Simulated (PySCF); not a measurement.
# C₁₀H₉ClO₂: NMR shifts at several levels of theory

How much do the NMR shifts of C₁₀H₉ClO₂ (`C=CCOc1ccccc1C(=O)Cl`) depend on the level of theory, and what does each level cost?

Programs: PySCF 2.14.0, with density-fitted response routines of our own. Each step states its level of theory. These are calculated values for one molecule in the gas phase, unless marked as measured. Atoms count from 0, in the outputs and in this text.

### 1 The starting structure

22 atoms, charge 0, multiplicity 1; geometry from: GFN2-xTB.

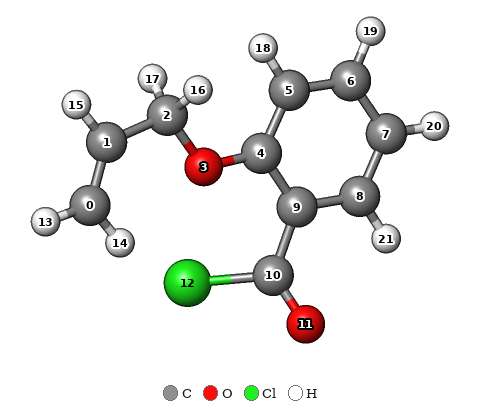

The starting geometry (carbon grey, oxygen red, chlorine green, hydrogen white), atoms numbered.

### 2 Relaxing the molecule at PBE0-D3(BJ)/def2-SVP

What the job is given:

```
{"job": {"xc": "PBE0", "basis": "def2-SVP", "d3": "d3bj", "grid": 1, "kind": "geom"}, "charge": 0, "multiplicity": 1}
C      3.648500     0.538770     0.225820
C      3.332530    -0.321860     1.172590
C      1.942470    -0.794670     1.482350
O      1.016840    -0.208860     0.590600
C     -0.294920    -0.462940     0.732570
C     -0.834220    -1.286700     1.721470
C     -2.201320    -1.447400     1.845990
C     -3.073430    -0.778350     1.002580
C     -2.560270     0.038790     0.017520
C     -1.182550     0.188950    -0.149420
C     -0.764760     1.043210    -1.261970
O     -1.327260     2.009190    -1.669630
Cl     0.667690     0.458790    -2.121670
H      4.667600     0.838150     0.054310
H      2.898540     0.969910    -0.412440
H      4.084560    -0.759010     1.815430
H      1.695540    -0.522940     2.520750
H      1.909120    -1.892090     1.398850
H     -0.184840    -1.812200     2.402980
H     -2.586120    -2.097360     2.617530
H     -4.139620    -0.895870     1.112460
H     -3.213650     0.567700    -0.659310
```

What it wrote:

```text
step   0  E = -995.82001170  max force = 0.016452
step   1  E = -995.82025724  max force = 0.011472
step   2  E = -995.82210084  max force = 0.006930
step   3  E = -995.82200256  max force = 0.005469
step   4  E = -995.82267678  max force = 0.002536
step   5  E = -995.82269375  max force = 0.001735
step   6  E = -995.82277408  max force = 0.000603
step   7  E = -995.82276905  max force = 0.000869
step   8  E = -995.82278288  max force = 0.000325
optimisation converged
```

Run time: 2.5 min. Hardware: 8 threads of Arm Neoverse V2, shared host.

Relaxation path: (the energy doesn't fall at every step)

```tsv
step	energy from step 0 (eV)	largest force component (eV/Å)
0	0.0000	0.8460
1	-0.0067	0.5899
2	-0.0568	0.3564
3	-0.0542	0.2812
4	-0.0725	0.1304
5	-0.0730	0.0892
6	-0.0752	0.0310
7	-0.0750	0.0447
8	-0.0754	0.0167
```

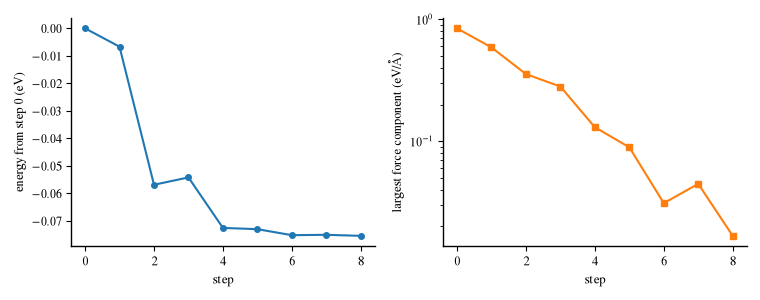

Energy and largest force along the relaxation.

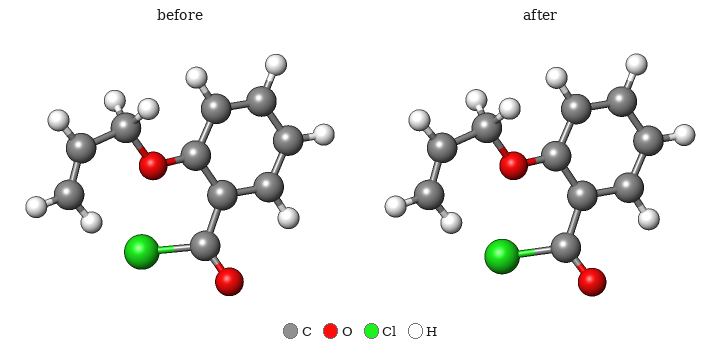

The geometry before (left) and after (right).

Distances of close pairs at the start and the end, largest changes first:

```tsv
bond	before (Å)	after (Å)	change (Å)
C9–C10	1.464	1.482	+0.018
C0–H14	1.075	1.093	+0.017
C0–H13	1.076	1.093	+0.017
C10–Cl12	1.770	1.785	+0.015
C1–H15	1.082	1.096	+0.015
C0–C1	1.318	1.331	+0.013
C6–H19	1.080	1.093	+0.013
C7–H20	1.078	1.091	+0.013
```

The next job starts from the end point, and lists it.

```tsv
at the end point	value
point group (found at 0.08 Å tolerance)	C1
rotational constants (GHz, main isotopes)	0.881, 0.624, 0.386
dipole moment (D)	4.58
```

### 3 Shielding tensors: PBE0/pcSseg-1

What the job is given:

```
{"job": {"kind": "nmr", "xc": "PBE0", "basis": "pcSseg-1", "pop": false}, "charge": 0, "multiplicity": 1}
C      3.651363     0.513561     0.214101
C      3.320853    -0.330651     1.188970
C      1.937155    -0.794785     1.498690
O      1.021715    -0.211012     0.608036
C     -0.285631    -0.457096     0.734351
C     -0.820285    -1.286023     1.730068
C     -2.197130    -1.453345     1.848729
C     -3.073428    -0.789802     0.993368
C     -2.551525     0.034999     0.005315
C     -1.169455     0.189900    -0.160770
C     -0.765383     1.074651    -1.279012
O     -1.387916     2.012136    -1.660540
Cl     0.683559     0.557454    -2.183250
H      4.692681     0.804815     0.057927
H      2.894430     0.927462    -0.456231
H      4.091066    -0.746463     1.848956
H      1.678745    -0.526958     2.542431
H      1.886772    -1.899530     1.432328
H     -0.159065    -1.799166     2.427267
H     -2.585651    -2.108437     2.632313
H     -4.152942    -0.913073     1.095105
H     -3.209498     0.574570    -0.678793
```

Level: GIAO PBE0/pcSseg-1 NMR shielding, non-relativistic, gas phase.

What it wrote:

```text
coarse grid: 20240 points
cycle   1  E = -995.9599505445  dE =  2.359e+00  |g| = 9.630e-01  |ddm| = 4.697e+00
cycle   2  E = -995.3942695518  dE =  5.657e-01  |g| = 1.980e+00  |ddm| = 2.615e+00
cycle   3  E = -996.1307311916  dE = -7.365e-01  |g| = 2.863e-01  |ddm| = 2.004e+00
cycle   4  E = -996.1472677669  dE = -1.654e-02  |g| = 1.032e-01  |ddm| = 4.012e-01
cycle   5  E = -996.1489876725  dE = -1.720e-03  |g| = 3.733e-02  |ddm| = 1.106e-01
cycle   6  E = -996.1492748655  dE = -2.872e-04  |g| = 8.941e-03  |ddm| = 3.924e-02
cycle   7  E = -996.1492914766  dE = -1.661e-05  |g| = 2.847e-03  |ddm| = 1.064e-02
cycle   8  E = -996.1492931931  dE = -1.717e-06  |g| = 9.388e-04  |ddm| = 3.781e-03
final grid: 194592 points
cycle   9  E = -996.2479249069  dE = -4.151e-05  |g| = 1.491e-02  |ddm| = 5.588e-02
cycle  10  E = -996.2478386078  dE =  8.630e-05  |g| = 2.624e-02  |ddm| = 3.442e-02
cycle  11  E = -996.2479665146  dE = -1.279e-04  |g| = 3.734e-03  |ddm| = 2.386e-02
cycle  12  E = -996.2479692520  dE = -2.737e-06  |g| = 7.388e-04  |ddm| = 3.409e-03
cycle  13  E = -996.2479693363  dE = -8.433e-08  |g| = 2.756e-04  |ddm| = 9.463e-04
cycle  14  E = -996.2479693524  dE = -1.614e-08  |g| = 5.232e-05  |ddm| = 3.549e-04
cycle  15  E = -996.2479693529  dE = -4.468e-10  |g| = 3.100e-05  |ddm| = 8.365e-05
converged SCF energy = -996.2479693529

GIAO shielding tensors (ppm)
atom      isotropic    diamagn.    paramagn.     s11        s22        s33       span
  0 C       59.053     255.102    -196.049    -57.076     62.061    172.175    229.251
  1 C       46.996     256.864    -209.868    -71.885     64.886    147.987    219.872
  2 C      116.237     246.357    -130.119    100.214    101.505    146.993     46.779
  3 O      205.455     406.546    -201.091    100.379    216.245    299.740    199.361
  4 C       22.110     248.753    -226.643    -50.394     -0.154    116.877    167.271
  5 C       70.064     258.712    -188.648    -19.831     53.790    176.232    196.064
  6 C       43.294     253.807    -210.512    -69.485     27.249    172.119    241.605
  7 C       60.164     255.296    -195.132    -44.330     48.941    175.881    220.211
  8 C       44.772     246.033    -201.261    -59.124     25.842    167.598    226.722
  9 C       56.128     263.408    -207.280     -8.396     31.758    145.023    153.419
 10 C        8.877     247.469    -238.592    -96.769     49.041     74.358    171.127
 11 O     -254.987     397.290    -652.277   -657.481   -349.583    242.103    899.584
 12 Cl     459.585    1148.815    -689.229     66.758    380.430    931.569    864.811
 13 H       25.471      25.609      -0.139     23.623     24.364     28.425      4.802
 14 H       24.510      33.188      -8.678     20.602     25.166     27.764      7.161
 15 H       25.215      26.258      -1.043     23.015     25.363     27.267      4.252
 16 H       26.889      30.707      -3.817     22.056     26.805     31.808      9.752
 17 H       26.843      30.901      -4.058     22.414     26.328     31.787      9.373
 18 H       24.542      32.574      -8.032     19.705     24.135     29.786     10.080
 19 H       23.672      28.459      -4.787     20.305     24.014     26.697      6.393
 20 H       24.173      28.177      -4.003     20.698     25.375     26.447      5.748
 21 H       23.478      30.717      -7.239     19.593     23.039     27.803      8.210
```

It took 44 s on 8 threads of Arm Neoverse V2, shared host.

Shifts follow as δ = σ(reference) − σ, with reference shieldings (ppm) from runs at the same level and on the same kind of geometry: 1H TMS 31.27, 13C TMS 184.4, 17O H2O 334.6, 35Cl HCl 943. The references are single molecules in the gas phase, so shifts against H2O, NH3, PH3, H3PO4 or CFCl3 are not on the usual liquid scales and can be off by tens of ppm. Atoms listed in one row are averaged.

```tsv
atoms	environment	σ (ppm)	δ (ppm)	δ scaled to CDCl3
C10	carbonyl carbon bonded to Cl	8.9	175.5	169.9
C4	aromatic carbon bearing oxygen	22.1	162.3	157.1
C6	aromatic CH	43.3	141.1	136.5
C8	aromatic CH	44.8	139.6	135.1
C1	alkene CH	47.0	137.4	132.9
C9	substituted aromatic carbon	56.1	128.3	124.1
C0	terminal =CH2 carbon	59.1	125.4	121.2
C7	aromatic CH	60.2	124.2	120.1
C5	aromatic CH	70.1	114.3	110.5
C2	allylic sp3 CH2 bonded to O	116.2	68.2	65.7
H21	hydrogen on an aromatic CH	23.48	7.79	7.60
H19	hydrogen on an aromatic CH	23.67	7.59	7.41
H20	hydrogen on an aromatic CH	24.17	7.09	6.94
H14	hydrogen on a terminal =CH2 carbon	24.51	6.76	6.62
H18	hydrogen on an aromatic CH	24.54	6.73	6.59
H15	hydrogen on an alkene CH	25.21	6.05	5.95
H13	hydrogen on a terminal =CH2 carbon	25.47	5.80	5.71
H16, H17	hydrogen on an allylic sp3 CH2 bonded to O	26.87	4.40	4.39
O11	carbonyl oxygen	-255.0	589.5	–
O3	ether oxygen	205.5	129.1	–
Cl12	chlorine bonded to C	460	484	–
```

The scaled column applies a straight-line fit of computed shieldings to shifts measured in CDCl3, with any fitted terms for Cl, Br or S neighbours (root-mean-square error 0.21 ppm for H, 2.0 ppm for C).

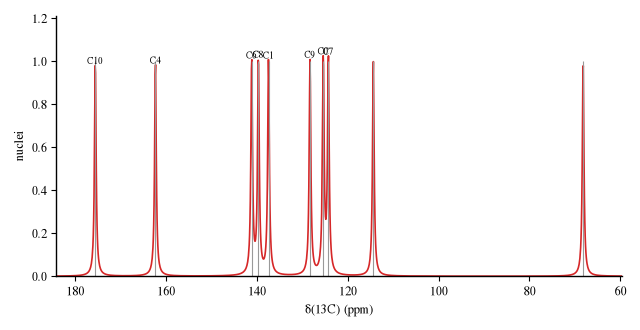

13C lines at the computed shifts, without couplings. Lines are broadened to a width of 0.43 ppm (Lorentzian).

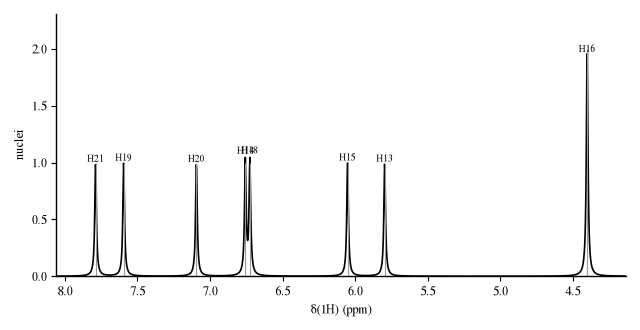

1H lines at the computed shifts, without couplings. Lines are broadened to a width of 0.01 ppm (Lorentzian).

Ring of atoms C4, C5, C6, C7, C8, C9: NICS(0) -9.3, NICS(1) -10.7, NICS(1)zz -24.8 ppm (means of both faces).

### 4 Shielding tensors: PBE/pcSseg-1

Settings changed since step 3:

```diff
@@ -1,2 +1,2 @@
-{"job": {"kind": "nmr", "xc": "PBE0", "basis": "pcSseg-1", "pop": false}, "charge": 0, "multiplicity": 1}
+{"job": {"kind": "nmr", "xc": "PBE", "basis": "pcSseg-1", "pop": false}, "charge": 0, "multiplicity": 1}
 C      3.651363     0.513561     0.214101
```

With the program's defaults for keys left out, this is: GIAO PBE/pcSseg-1 NMR shielding, non-relativistic, gas phase.

What it wrote:

```text
coarse grid: 20240 points
cycle   1  E = -995.8194208590  dE =  1.941e+00  |g| = 1.088e+00  |ddm| = 4.799e+00
cycle   2  E = -994.2437206090  dE =  1.576e+00  |g| = 2.918e+00  |ddm| = 3.986e+00
cycle   3  E = -995.9610232478  dE = -1.717e+00  |g| = 6.503e-01  |ddm| = 3.455e+00
cycle   4  E = -996.0547444507  dE = -9.372e-02  |g| = 2.068e-01  |ddm| = 8.945e-01
cycle   5  E = -996.0592838216  dE = -4.539e-03  |g| = 1.349e-01  |ddm| = 3.094e-01
cycle   6  E = -996.0633529967  dE = -4.069e-03  |g| = 3.496e-02  |ddm| = 1.671e-01
cycle   7  E = -996.0636352536  dE = -2.823e-04  |g| = 1.303e-02  |ddm| = 4.361e-02
cycle   8  E = -996.0636712093  dE = -3.596e-05  |g| = 5.275e-03  |ddm| = 1.606e-02
cycle   9  E = -996.0636784384  dE = -7.229e-06  |g| = 1.294e-03  |ddm| = 6.253e-03
final grid: 194592 points
cycle  10  E = -996.1971338519  dE =  1.903e-06  |g| = 2.651e-02  |ddm| = 8.050e-02
cycle  11  E = -996.1963761226  dE =  7.577e-04  |g| = 6.754e-02  |ddm| = 7.874e-02
cycle  12  E = -996.1972489710  dE = -8.728e-04  |g| = 1.164e-02  |ddm| = 6.368e-02
cycle  13  E = -996.1972770857  dE = -2.811e-05  |g| = 2.478e-03  |ddm| = 1.148e-02
cycle  14  E = -996.1972782177  dE = -1.132e-06  |g| = 8.701e-04  |ddm| = 3.456e-03
cycle  15  E = -996.1972783880  dE = -1.703e-07  |g| = 2.502e-04  |ddm| = 1.193e-03
cycle  16  E = -996.1972784044  dE = -1.635e-08  |g| = 7.995e-05  |ddm| = 3.257e-04
cycle  17  E = -996.1972784058  dE = -1.485e-09  |g| = 2.475e-05  |ddm| = 1.046e-04
cycle  18  E = -996.1972784060  dE = -1.476e-10  |g| = 8.971e-06  |ddm| = 2.890e-05
converged SCF energy = -996.1972784060

GIAO shielding tensors (ppm)
atom      isotropic    diamagn.    paramagn.     s11        s22        s33       span
  0 C       57.543     255.211    -197.668    -52.038     56.726    167.941    219.979
  1 C       43.789     256.099    -212.310    -69.437     58.655    142.148    211.586
  2 C      109.344     247.396    -138.052     92.661     94.777    140.594     47.933
  3 O      186.524     406.249    -219.725     78.052    194.228    287.292    209.239
  4 C       20.524     249.643    -229.120    -44.220     -3.339    109.129    153.349
  5 C       67.500     258.373    -190.874    -19.938     51.602    170.834    190.772
  6 C       42.527     252.788    -210.261    -65.566     27.582    165.564    231.130
  7 C       57.591     254.331    -196.741    -43.674     47.057    169.389    213.063
  8 C       43.977     245.077    -201.100    -54.687     26.339    160.278    214.965
  9 C       53.000     263.429    -210.429     -7.735     28.251    138.484    146.219
 10 C        6.085     248.489    -242.404    -90.379     40.210     68.423    158.802
 11 O     -240.564     397.616    -638.180   -612.845   -329.310    220.463    833.308
 12 Cl     421.219    1148.945    -727.726     28.990    355.864    878.801    849.812
 13 H       25.507      25.517      -0.010     23.748     24.606     28.168      4.419
 14 H       24.546      33.728      -9.181     20.835     25.181     27.624      6.789
 15 H       25.137      26.088      -0.951     23.141     25.143     27.128      3.988
 16 H       26.663      30.549      -3.887     22.072     26.544     31.372      9.300
 17 H       26.632      30.806      -4.174     22.460     26.079     31.358      8.898
 18 H       24.586      32.632      -8.046     20.117     23.894     29.748      9.631
 19 H       23.792      28.505      -4.713     20.642     23.955     26.780      6.138
 20 H       24.246      28.207      -3.961     21.093     25.132     26.514      5.421
 21 H       23.641      31.053      -7.412     20.057     23.032     27.834      7.777
```

Wall time 31 s (8 threads of Arm Neoverse V2, shared host).

In short: δ C10 173.9, C4 159.5, C6 137.5, C1 136.2, H21 7.56, H19 7.40 ppm.

[end of part 1 of 2]
